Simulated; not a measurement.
## Molecular dynamics, with input and output: GeH3OF (part 1 of 5)

The run: molecular dynamics of GeH3OF. Method and program: RKS B3LYP/def2-TZVP.

It belongs to a series of runs on one base structure; here: dynamics from the start. Figures and captions count atoms from 1; the log counts them from 0 in places.

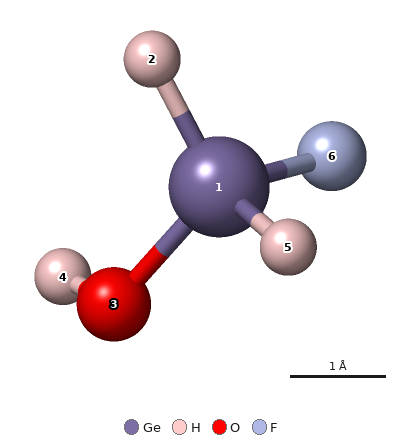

*The structure as given in the input (ball-and-stick view, seen at a tilt; atoms are numbered from 1 in the order of the input). Sticks mark near contacts.*

Bond lengths as drawn: F–Ge 1.75 Å, Ge–H 1.53 to 1.54 Å, Ge–O 1.77 Å and H–O 0.96 Å.

## Input
```yaml
crystal:
  periodic: [false, false, false]
  atoms:
    - { symbol: Ge, position_ang: [-0.012079, 0.023633, 0.00054] }
    - { symbol: H, position_ang: [0.075775, -0.128226, 1.525831] }
    - { symbol: O, position_ang: [1.579935, -0.063736, -0.772117] }
    - { symbol: H, position_ang: [2.112718, -0.813066, -0.486168] }
    - { symbol: H, position_ang: [-0.681027, 1.280778, -0.550026] }
    - { symbol: F, position_ang: [-0.942022, -1.357583, -0.53916] }
basis:
  gaussian: { orbitals: def2-TZVP }
hamiltonian:
  xc: b3lyp
md:
  timestep: 0.5
  n_steps: 150
  ensemble: nvt_langevin
  temperature: 1500.0
  initial_velocities: maxwell_boltzmann
  seed: 558069
  friction: 0.005
  temperature_schedule:
    - { n_steps: 37, end_temperature: 1500.0 }
    - { n_steps: 113, end_temperature: 375.0 }
```

Run on 4 threads of Arm Neoverse N1, 24 GiB of memory available, shared host.

Command:
```bash
dft run input.yaml --threads 4 --pin off --max-ram 5120MiB --backend cpu --events-out ev --progress --plain --runs-dir out
```

## Output
```
Engine: dft, aarch64-unknown-linux-gnu
Functional definition: B3LYP
  parameter a0 = 0.2
  parameter ax = 0.72
  parameter ac = 0.81
  exchange = (1 - a0 - ax)*slater_x + ax*b88_x + a0*exact_x
  correlation = (1 - ac)*vwn_rpa_c + ac*lyp_c
828 factors; their error is unknown
mean field evaluation 1: about -61329.0167 eV, gradient 6.9e1 eV
mean field evaluation 2: about -61306.5241 eV, gradient 1.3e2 eV
mean field evaluation 4: about -61335.7761 eV, gradient 9.4e0 eV
mean field evaluation 8: about -61336.1222 eV, gradient 2.3e-1 eV
mean field -61336.12222400 eV, -2254.0609166150 hartree, gradient 5.1e-5 eV, S^2 0.000000; 0 other end points of the search recorded, 0 dependent functions left out
the calculation of the forces begins
reference -61336.12243320 eV, -2254.0609243032 hartree; 26, 26 occupied and 102, 102 virtual orbitals, 828 factors
md step     0: t =     0.00 fs  T =  1250.0 K (target 1500.0 K)  F+E_penalty+E_count = -61336.12222400 eV  E_kin = 0.969450 eV  (26 SCF iters)
these checks for a lower state are left out or cut short: starts, cluster_reference, orbital_swaps, neighbouring_geometries, increment
828 factors; their error is unknown
mean field evaluation 16: about -61335.8621 eV, gradient 2.3e0 eV
mean field -61336.09579492 eV, -2254.0599453644 hartree, gradient 9.4e-6 eV, S^2 0.000000; 0 other end points of the search recorded, 0 dependent functions left out
the calculation of the forces begins
reference -61336.09600439 eV, -2254.0599530621 hartree; 26, 26 occupied and 102, 102 virtual orbitals, 828 factors
md step     1: t =     0.50 fs  T =  1289.6 K (target 1500.0 K)  F+E_penalty+E_count = -61336.09579492 eV  E_kin = 1.000133 eV  (32 SCF iters)
[... from here on the SCF iterations and repeated set-up lines of each step are left out, up to the last step ...]
md step     2: t =     1.00 fs  T =  1159.9 K (target 1500.0 K)  F+E_penalty+E_count = -61336.02653212 eV  E_kin = 0.899609 eV  (32 SCF iters)
md step     3: t =     1.50 fs  T =  1003.5 K (target 1500.0 K)  F+E_penalty+E_count = -61335.93593202 eV  E_kin = 0.778254 eV  (31 SCF iters)
md step     4: t =     2.00 fs  T =   880.9 K (target 1500.0 K)  F+E_penalty+E_count = -61335.84842090 eV  E_kin = 0.683175 eV  (32 SCF iters)
md step     5: t =     2.50 fs  T =   770.1 K (target 1500.0 K)  F+E_penalty+E_count = -61335.78589211 eV  E_kin = 0.597289 eV  (32 SCF iters)
md step     6: t =     3.00 fs  T =   729.2 K (target 1500.0 K)  F+E_penalty+E_count = -61335.76358989 eV  E_kin = 0.565552 eV  (32 SCF iters)
md step     7: t =     3.50 fs  T =   778.1 K (target 1500.0 K)  F+E_penalty+E_count = -61335.78454831 eV  E_kin = 0.603482 eV  (32 SCF iters)
md step     8: t =     4.00 fs  T =   846.0 K (target 1500.0 K)  F+E_penalty+E_count = -61335.83051307 eV  E_kin = 0.656143 eV  (31 SCF iters)
md step     9: t =     4.50 fs  T =   923.1 K (target 1500.0 K)  F+E_penalty+E_count = -61335.87484489 eV  E_kin = 0.715894 eV  (31 SCF iters)
md step    10: t =     5.00 fs  T =  1036.7 K (target 1500.0 K)  F+E_penalty+E_count = -61335.89351789 eV  E_kin = 0.804003 eV  (32 SCF iters)
md step    11: t =     5.50 fs  T =   993.2 K (target 1500.0 K)  F+E_penalty+E_count = -61335.86645178 eV  E_kin = 0.770284 eV  (31 SCF iters)
md step    12: t =     6.00 fs  T =   882.7 K (target 1500.0 K)  F+E_penalty+E_count = -61335.79843998 eV  E_kin = 0.684562 eV  (31 SCF iters)
md step    13: t =     6.50 fs  T =   817.1 K (target 1500.0 K)  F+E_penalty+E_count = -61335.72227643 eV  E_kin = 0.633682 eV  (32 SCF iters)
md step    14: t =     7.00 fs  T =   755.0 K (target 1500.0 K)  F+E_penalty+E_count = -61335.68142028 eV  E_kin = 0.585540 eV  (32 SCF iters)
md step    15: t =     7.50 fs  T =   751.8 K (target 1500.0 K)  F+E_penalty+E_count = -61335.68262639 eV  E_kin = 0.583039 eV  (31 SCF iters)
md step    16: t =     8.00 fs  T =   823.8 K (target 1500.0 K)  F+E_penalty+E_count = -61335.69821249 eV  E_kin = 0.638944 eV  (27 SCF iters)
md step    17: t =     8.50 fs  T =   845.2 K (target 1500.0 K)  F+E_penalty+E_count = -61335.69579802 eV  E_kin = 0.655499 eV  (32 SCF iters)
md step    18: t =     9.00 fs  T =   795.1 K (target 1500.0 K)  F+E_penalty+E_count = -61335.65894525 eV  E_kin = 0.616649 eV  (32 SCF iters)
md step    19: t =     9.50 fs  T =   694.2 K (target 1500.0 K)  F+E_penalty+E_count = -61335.59769937 eV  E_kin = 0.538417 eV  (31 SCF iters)
md step    20: t =    10.00 fs  T =   590.1 K (target 1500.0 K)  F+E_penalty+E_count = -61335.53595054 eV  E_kin = 0.457650 eV  (31 SCF iters)
md step    21: t =    10.50 fs  T =   531.3 K (target 1500.0 K)  F+E_penalty+E_count = -61335.49542301 eV  E_kin = 0.412076 eV  (30 SCF iters)
md step    22: t =    11.00 fs  T =   538.2 K (target 1500.0 K)  F+E_penalty+E_count = -61335.48628945 eV  E_kin = 0.417438 eV  (31 SCF iters)
md step    23: t =    11.50 fs  T =   549.4 K (target 1500.0 K)  F+E_penalty+E_count = -61335.51373044 eV  E_kin = 0.426059 eV  (31 SCF iters)
md step    24: t =    12.00 fs  T =   636.2 K (target 1500.0 K)  F+E_penalty+E_count = -61335.57697805 eV  E_kin = 0.493440 eV  (31 SCF iters)
md step    25: t =    12.50 fs  T =   707.0 K (target 1500.0 K)  F+E_penalty+E_count = -61335.66585386 eV  E_kin = 0.548291 eV  (31 SCF iters)
md step    26: t =    13.00 fs  T =   865.0 K (target 1500.0 K)  F+E_penalty+E_count = -61335.76166487 eV  E_kin = 0.670870 eV  (31 SCF iters)
md step    27: t =    13.50 fs  T =   899.3 K (target 1500.0 K)  F+E_penalty+E_count = -61335.84202741 eV  E_kin = 0.697487 eV  (31 SCF iters)
md step    28: t =    14.00 fs  T =   957.9 K (target 1500.0 K)  F+E_penalty+E_count = -61335.88999932 eV  E_kin = 0.742927 eV  (31 SCF iters)
md step    29: t =    14.50 fs  T =  1009.1 K (target 1500.0 K)  F+E_penalty+E_count = -61335.90269062 eV  E_kin = 0.782628 eV  (32 SCF iters)
md step    30: t =    15.00 fs  T =   925.0 K (target 1500.0 K)  F+E_penalty+E_count = -61335.89906324 eV  E_kin = 0.717432 eV  (32 SCF iters)
md step    31: t =    15.50 fs  T =   948.9 K (target 1500.0 K)  F+E_penalty+E_count = -61335.90637060 eV  E_kin = 0.735913 eV  (33 SCF iters)
md step    32: t =    16.00 fs  T =   988.4 K (target 1500.0 K)  F+E_penalty+E_count = -61335.92629328 eV  E_kin = 0.766557 eV  (32 SCF iters)
md step    33: t =    16.50 fs  T =  1041.1 K (target 1500.0 K)  F+E_penalty+E_count = -61335.94560958 eV  E_kin = 0.807447 eV  (33 SCF iters)
md step    34: t =    17.00 fs  T =  1007.1 K (target 1500.0 K)  F+E_penalty+E_count = -61335.94389794 eV  E_kin = 0.781096 eV  (27 SCF iters)
md step    35: t =    17.50 fs  T =   959.4 K (target 1500.0 K)  F+E_penalty+E_count = -61335.90920142 eV  E_kin = 0.744078 eV  (33 SCF iters)
md step    36: t =    18.00 fs  T =   828.0 K (target 1500.0 K)  F+E_penalty+E_count = -61335.84942975 eV  E_kin = 0.642149 eV  (32 SCF iters)
md step    37: t =    18.50 fs  T =   735.1 K (target 1500.0 K)  F+E_penalty+E_count = -61335.78336770 eV  E_kin = 0.570138 eV  (31 SCF iters)
md step    38: t =    19.00 fs  T =   595.0 K (target 1495.0 K)  F+E_penalty+E_count = -61335.73821551 eV  E_kin = 0.461482 eV  (31 SCF iters)
md step    39: t =    19.50 fs  T =   637.7 K (target 1485.1 K)  F+E_penalty+E_count = -61335.73035478 eV  E_kin = 0.494555 eV  (31 SCF iters)
md step    40: t =    20.00 fs  T =   636.8 K (target 1475.1 K)  F+E_penalty+E_count = -61335.75624448 eV  E_kin = 0.493890 eV  (30 SCF iters)
md step    41: t =    20.50 fs  T =   766.0 K (target 1465.2 K)  F+E_penalty+E_count = -61335.80853955 eV  E_kin = 0.594059 eV  (30 SCF iters)
md step    42: t =    21.00 fs  T =   887.0 K (target 1455.2 K)  F+E_penalty+E_count = -61335.87105032 eV  E_kin = 0.687913 eV  (32 SCF iters)
md step    43: t =    21.50 fs  T =  1033.3 K (target 1445.2 K)  F+E_penalty+E_count = -61335.92061950 eV  E_kin = 0.801395 eV  (33 SCF iters)
md step    44: t =    22.00 fs  T =  1057.2 K (target 1435.3 K)  F+E_penalty+E_count = -61335.93057857 eV  E_kin = 0.819951 eV  (33 SCF iters)
md step    45: t =    22.50 fs  T =  1026.0 K (target 1425.3 K)  F+E_penalty+E_count = -61335.88624647 eV  E_kin = 0.795762 eV  (33 SCF iters)
md step    46: t =    23.00 fs  T =   869.5 K (target 1415.4 K)  F+E_penalty+E_count = -61335.79810097 eV  E_kin = 0.674313 eV  (33 SCF iters)
md step    47: t =    23.50 fs  T =   715.7 K (target 1405.4 K)  F+E_penalty+E_count = -61335.70528516 eV  E_kin = 0.555099 eV  (33 SCF iters)
md step    48: t =    24.00 fs  T =   626.4 K (target 1395.5 K)  F+E_penalty+E_count = -61335.64899067 eV  E_kin = 0.485849 eV  (32 SCF iters)
md step    49: t =    24.50 fs  T =   588.9 K (target 1385.5 K)  F+E_penalty+E_count = -61335.63540246 eV  E_kin = 0.456756 eV  (33 SCF iters)
md step    50: t =    25.00 fs  T =   579.4 K (target 1375.6 K)  F+E_penalty+E_count = -61335.64352317 eV  E_kin = 0.449382 eV  (32 SCF iters)
md step    51: t =    25.50 fs  T =   549.8 K (target 1365.6 K)  F+E_penalty+E_count = -61335.64530259 eV  E_kin = 0.426428 eV  (28 SCF iters)
md step    52: t =    26.00 fs  T =   502.1 K (target 1355.6 K)  F+E_penalty+E_count = -61335.62771819 eV  E_kin = 0.389383 eV  (33 SCF iters)
md step    53: t =    26.50 fs  T =   411.8 K (target 1345.7 K)  F+E_penalty+E_count = -61335.59840532 eV  E_kin = 0.319386 eV  (33 SCF iters)
md step    54: t =    27.00 fs  T =   414.8 K (target 1335.7 K)  F+E_penalty+E_count = -61335.57331319 eV  E_kin = 0.321677 eV  (32 SCF iters)
md step    55: t =    27.50 fs  T =   392.5 K (target 1325.8 K)  F+E_penalty+E_count = -61335.56171514 eV  E_kin = 0.304405 eV  (31 SCF iters)
md step    56: t =    28.00 fs  T =   427.1 K (target 1315.8 K)  F+E_penalty+E_count = -61335.57432151 eV  E_kin = 0.331275 eV  (31 SCF iters)
md step    57: t =    28.50 fs  T =   480.9 K (target 1305.9 K)  F+E_penalty+E_count = -61335.61462040 eV  E_kin = 0.372929 eV  (31 SCF iters)
md step    58: t =    29.00 fs  T =   495.9 K (target 1295.9 K)  F+E_penalty+E_count = -61335.67335429 eV  E_kin = 0.384624 eV  (31 SCF iters)
md step    59: t =    29.50 fs  T =   618.6 K (target 1286.0 K)  F+E_penalty+E_count = -61335.74577239 eV  E_kin = 0.479793 eV  (31 SCF iters)
md step    60: t =    30.00 fs  T =   755.8 K (target 1276.0 K)  F+E_penalty+E_count = -61335.81571522 eV  E_kin = 0.586176 eV  (32 SCF iters)
md step    61: t =    30.50 fs  T =   779.5 K (target 1266.0 K)  F+E_penalty+E_count = -61335.86018349 eV  E_kin = 0.604559 eV  (32 SCF iters)
md step    62: t =    31.00 fs  T =   748.8 K (target 1256.1 K)  F+E_penalty+E_count = -61335.86544075 eV  E_kin = 0.580704 eV  (32 SCF iters)
md step    63: t =    31.50 fs  T =   675.9 K (target 1246.1 K)  F+E_penalty+E_count = -61335.83518860 eV  E_kin = 0.524188 eV  (31 SCF iters)
md step    64: t =    32.00 fs  T =   586.1 K (target 1236.2 K)  F+E_penalty+E_count = -61335.78939528 eV  E_kin = 0.454583 eV  (33 SCF iters)
md step    65: t =    32.50 fs  T =   549.6 K (target 1226.2 K)  F+E_penalty+E_count = -61335.75183429 eV  E_kin = 0.426227 eV  (31 SCF iters)
md step    66: t =    33.00 fs  T =   519.8 K (target 1216.3 K)  F+E_penalty+E_count = -61335.74269527 eV  E_kin = 0.403166 eV  (33 SCF iters)
md step    67: t =    33.50 fs  T =   498.7 K (target 1206.3 K)  F+E_penalty+E_count = -61335.76156763 eV  E_kin = 0.386781 eV  (33 SCF iters)
md step    68: t =    34.00 fs  T =   538.0 K (target 1196.3 K)  F+E_penalty+E_count = -61335.79151861 eV  E_kin = 0.417246 eV  (33 SCF iters)
md step    69: t =    34.50 fs  T =   581.4 K (target 1186.4 K)  F+E_penalty+E_count = -61335.81843834 eV  E_kin = 0.450919 eV  (27 SCF iters)
md step    70: t =    35.00 fs  T =   614.3 K (target 1176.4 K)  F+E_penalty+E_count = -61335.83452201 eV  E_kin = 0.476464 eV  (32 SCF iters)
md step    71: t =    35.50 fs  T =   605.9 K (target 1166.5 K)  F+E_penalty+E_count = -61335.84361417 eV  E_kin = 0.469940 eV  (31 SCF iters)
md step    72: t =    36.00 fs  T =   638.3 K (target 1156.5 K)  F+E_penalty+E_count = -61335.85352860 eV  E_kin = 0.495032 eV  (32 SCF iters)
md step    73: t =    36.50 fs  T =   672.1 K (target 1146.6 K)  F+E_penalty+E_count = -61335.86392495 eV  E_kin = 0.521288 eV  (32 SCF iters)
md step    74: t =    37.00 fs  T =   750.0 K (target 1136.6 K)  F+E_penalty+E_count = -61335.87616990 eV  E_kin = 0.581659 eV  (32 SCF iters)
md step    75: t =    37.50 fs  T =   768.7 K (target 1126.7 K)  F+E_penalty+E_count = -61335.88916807 eV  E_kin = 0.596138 eV  (32 SCF iters)
md step    76: t =    38.00 fs  T =   773.8 K (target 1116.7 K)  F+E_penalty+E_count = -61335.89767562 eV  E_kin = 0.600151 eV  (31 SCF iters)
md step    77: t =    38.50 fs  T =   763.8 K (target 1106.7 K)  F+E_penalty+E_count = -61335.89574783 eV  E_kin = 0.592349 eV  (32 SCF iters)
md step    78: t =    39.00 fs  T =   759.0 K (target 1096.8 K)  F+E_penalty+E_count = -61335.87868827 eV  E_kin = 0.588657 eV  (31 SCF iters)
md step    79: t =    39.50 fs  T =   712.4 K (target 1086.8 K)  F+E_penalty+E_count = -61335.84368502 eV  E_kin = 0.552489 eV  (32 SCF iters)
md step    80: t =    40.00 fs  T =   649.3 K (target 1076.9 K)  F+E_penalty+E_count = -61335.79232177 eV  E_kin = 0.503541 eV  (31 SCF iters)
md step    81: t =    40.50 fs  T =   523.9 K (target 1066.9 K)  F+E_penalty+E_count = -61335.73329475 eV  E_kin = 0.406354 eV  (33 SCF iters)
md step    82: t =    41.00 fs  T =   447.4 K (target 1057.0 K)  F+E_penalty+E_count = -61335.67932657 eV  E_kin = 0.346952 eV  (32 SCF iters)
md step    83: t =    41.50 fs  T =   386.1 K (target 1047.0 K)  F+E_penalty+E_count = -61335.64731826 eV  E_kin = 0.299468 eV  (33 SCF iters)
md step    84: t =    42.00 fs  T =   442.4 K (target 1037.1 K)  F+E_penalty+E_count = -61335.65081436 eV  E_kin = 0.343126 eV  (32 SCF iters)
md step    85: t =    42.50 fs  T =   480.3 K (target 1027.1 K)  F+E_penalty+E_count = -61335.68059245 eV  E_kin = 0.372538 eV  (33 SCF iters)
md step    86: t =    43.00 fs  T =   565.9 K (target 1017.1 K)  F+E_penalty+E_count = -61335.72416155 eV  E_kin = 0.438919 eV  (27 SCF iters)
md step    87: t =    43.50 fs  T =   626.9 K (target 1007.2 K)  F+E_penalty+E_count = -61335.76388659 eV  E_kin = 0.486187 eV  (32 SCF iters)
md step    88: t =    44.00 fs  T =   654.7 K (target 997.2 K)  F+E_penalty+E_count = -61335.78780557 eV  E_kin = 0.507766 eV  (31 SCF iters)
md step    89: t =    44.50 fs  T =   644.5 K (target 987.3 K)  F+E_penalty+E_count = -61335.79924960 eV  E_kin = 0.499814 eV  (32 SCF iters)
md step    90: t =    45.00 fs  T =   674.4 K (target 977.3 K)  F+E_penalty+E_count = -61335.80398058 eV  E_kin = 0.523072 eV  (32 SCF iters)
md step    91: t =    45.50 fs  T =   710.8 K (target 967.4 K)  F+E_penalty+E_count = -61335.80436192 eV  E_kin = 0.551249 eV  (31 SCF iters)
md step    92: t =    46.00 fs  T =   759.5 K (target 957.4 K)  F+E_penalty+E_count = -61335.80379679 eV  E_kin = 0.589007 eV  (31 SCF iters)
md step    93: t =    46.50 fs  T =   821.9 K (target 947.5 K)  F+E_penalty+E_count = -61335.79667789 eV  E_kin = 0.637410 eV  (32 SCF iters)
md step    94: t =    47.00 fs  T =   787.9 K (target 937.5 K)  F+E_penalty+E_count = -61335.77347171 eV  E_kin = 0.611089 eV  (31 SCF iters)
md step    95: t =    47.50 fs  T =   757.3 K (target 927.5 K)  F+E_penalty+E_count = -61335.73238744 eV  E_kin = 0.587348 eV  (32 SCF iters)
md step    96: t =    48.00 fs  T =   745.8 K (target 917.6 K)  F+E_penalty+E_count = -61335.67394347 eV  E_kin = 0.578401 eV  (32 SCF iters)
md step    97: t =    48.50 fs  T =   676.7 K (target 907.6 K)  F+E_penalty+E_count = -61335.60942498 eV  E_kin = 0.524799 eV  (32 SCF iters)
md step    98: t =    49.00 fs  T =   589.2 K (target 897.7 K)  F+E_penalty+E_count = -61335.55873827 eV  E_kin = 0.456983 eV  (32 SCF iters)
md step    99: t =    49.50 fs  T =   538.2 K (target 887.7 K)  F+E_penalty+E_count = -61335.53877941 eV  E_kin = 0.417435 eV  (32 SCF iters)
md step   100: t =    50.00 fs  T =   560.5 K (target 877.8 K)  F+E_penalty+E_count = -61335.56183007 eV  E_kin = 0.434717 eV  (33 SCF iters)
md step   101: t =    50.50 fs  T =   642.5 K (target 867.8 K)  F+E_penalty+E_count = -61335.62584221 eV  E_kin = 0.498300 eV  (31 SCF iters)
md step   102: t =    51.00 fs  T =   767.3 K (target 857.9 K)  F+E_penalty+E_count = -61335.71405524 eV  E_kin = 0.595059 eV  (32 SCF iters)
md step   103: t =    51.50 fs  T =   889.8 K (target 847.9 K)  F+E_penalty+E_count = -61335.79937592 eV  E_kin = 0.690055 eV  (27 SCF iters)
md step   104: t =    52.00 fs  T =   925.5 K (target 837.9 K)  F+E_penalty+E_count = -61335.85583303 eV  E_kin = 0.717764 eV  (30 SCF iters)
md step   105: t =    52.50 fs  T =   947.4 K (target 828.0 K)  F+E_penalty+E_count = -61335.87292003 eV  E_kin = 0.734761 eV  (32 SCF iters)
md step   106: t =    53.00 fs  T =   904.5 K (target 818.0 K)  F+E_penalty+E_count = -61335.85348818 eV  E_kin = 0.701500 eV  (31 SCF iters)
md step   107: t =    53.50 fs  T =   833.7 K (target 808.1 K)  F+E_penalty+E_count = -61335.80744276 eV  E_kin = 0.646614 eV  (31 SCF iters)
md step   108: t =    54.00 fs  T =   768.8 K (target 798.1 K)  F+E_penalty+E_count = -61335.74946881 eV  E_kin = 0.596270 eV  (31 SCF iters)
md step   109: t =    54.50 fs  T =   682.0 K (target 788.2 K)  F+E_penalty+E_count = -61335.69348299 eV  E_kin = 0.528924 eV  (31 SCF iters)
md step   110: t =    55.00 fs  T =   591.1 K (target 778.2 K)  F+E_penalty+E_count = -61335.64752949 eV  E_kin = 0.458437 eV  (31 SCF iters)
md step   111: t =    55.50 fs  T =   542.8 K (target 768.3 K)  F+E_penalty+E_count = -61335.61948639 eV  E_kin = 0.420986 eV  (31 SCF iters)
md step   112: t =    56.00 fs  T =   565.1 K (target 758.3 K)  F+E_penalty+E_count = -61335.61078534 eV  E_kin = 0.438248 eV  (31 SCF iters)
md step   113: t =    56.50 fs  T =   560.7 K (target 748.3 K)  F+E_penalty+E_count = -61335.61337818 eV  E_kin = 0.434890 eV  (32 SCF iters)
md step   114: t =    57.00 fs  T =   543.4 K (target 738.4 K)  F+E_penalty+E_count = -61335.61973198 eV  E_kin = 0.421468 eV  (32 SCF iters)
md step   115: t =    57.50 fs  T =   541.2 K (target 728.4 K)  F+E_penalty+E_count = -61335.62463373 eV  E_kin = 0.419732 eV  (33 SCF iters)
md step   116: t =    58.00 fs  T =   597.3 K (target 718.5 K)  F+E_penalty+E_count = -61335.63339226 eV  E_kin = 0.463260 eV  (32 SCF iters)
md step   117: t =    58.50 fs  T =   627.4 K (target 708.5 K)  F+E_penalty+E_count = -61335.65570109 eV  E_kin = 0.486624 eV  (33 SCF iters)
md step   118: t =    59.00 fs  T =   657.3 K (target 698.6 K)  F+E_penalty+E_count = -61335.69311748 eV  E_kin = 0.509763 eV  (33 SCF iters)
md step   119: t =    59.50 fs  T =   712.8 K (target 688.6 K)  F+E_penalty+E_count = -61335.74881930 eV  E_kin = 0.552820 eV  (32 SCF iters)
md step   120: t =    60.00 fs  T =   770.8 K (target 678.7 K)  F+E_penalty+E_count = -61335.81675294 eV  E_kin = 0.597838 eV  (32 SCF iters)
md step   121: t =    60.50 fs  T =   860.7 K (target 668.7 K)  F+E_penalty+E_count = -61335.87930943 eV  E_kin = 0.667515 eV  (28 SCF iters)
md step   122: t =    61.00 fs  T =   910.4 K (target 658.7 K)  F+E_penalty+E_count = -61335.91926777 eV  E_kin = 0.706085 eV  (33 SCF iters)
md step   123: t =    61.50 fs  T =   934.3 K (target 648.8 K)  F+E_penalty+E_count = -61335.92810194 eV  E_kin = 0.724632 eV  (31 SCF iters)
md step   124: t =    62.00 fs  T =   946.5 K (target 638.8 K)  F+E_penalty+E_count = -61335.90572310 eV  E_kin = 0.734063 eV  (32 SCF iters)
md step   125: t =    62.50 fs  T =   892.0 K (target 628.9 K)  F+E_penalty+E_count = -61335.85561493 eV  E_kin = 0.691825 eV  (32 SCF iters)
md step   126: t =    63.00 fs  T =   806.1 K (target 618.9 K)  F+E_penalty+E_count = -61335.79031704 eV  E_kin = 0.625194 eV  (32 SCF iters)
md step   127: t =    63.50 fs  T =   708.8 K (target 609.0 K)  F+E_penalty+E_count = -61335.72721168 eV  E_kin = 0.549680 eV  (32 SCF iters)
md step   128: t =    64.00 fs  T =   656.1 K (target 599.0 K)  F+E_penalty+E_count = -61335.68416133 eV  E_kin = 0.508871 eV  (31 SCF iters)
md step   129: t =    64.50 fs  T =   646.7 K (target 589.0 K)  F+E_penalty+E_count = -61335.67170347 eV  E_kin = 0.501570 eV  (32 SCF iters)
md step   130: t =    65.00 fs  T =   654.0 K (target 579.1 K)  F+E_penalty+E_count = -61335.68642313 eV  E_kin = 0.507254 eV  (32 SCF iters)
md step   131: t =    65.50 fs  T =   684.6 K (target 569.1 K)  F+E_penalty+E_count = -61335.71608397 eV  E_kin = 0.530954 eV  (32 SCF iters)
md step   132: t =    66.00 fs  T =   736.5 K (target 559.2 K)  F+E_penalty+E_count = -61335.74500085 eV  E_kin = 0.571199 eV  (32 SCF iters)
```

The B3LYP/def2-TZVP dynamics run behind this (6 atoms in its input) took 4.5 min on 4 threads of Arm Neoverse N1. The machine was shared, and the program was a development build.
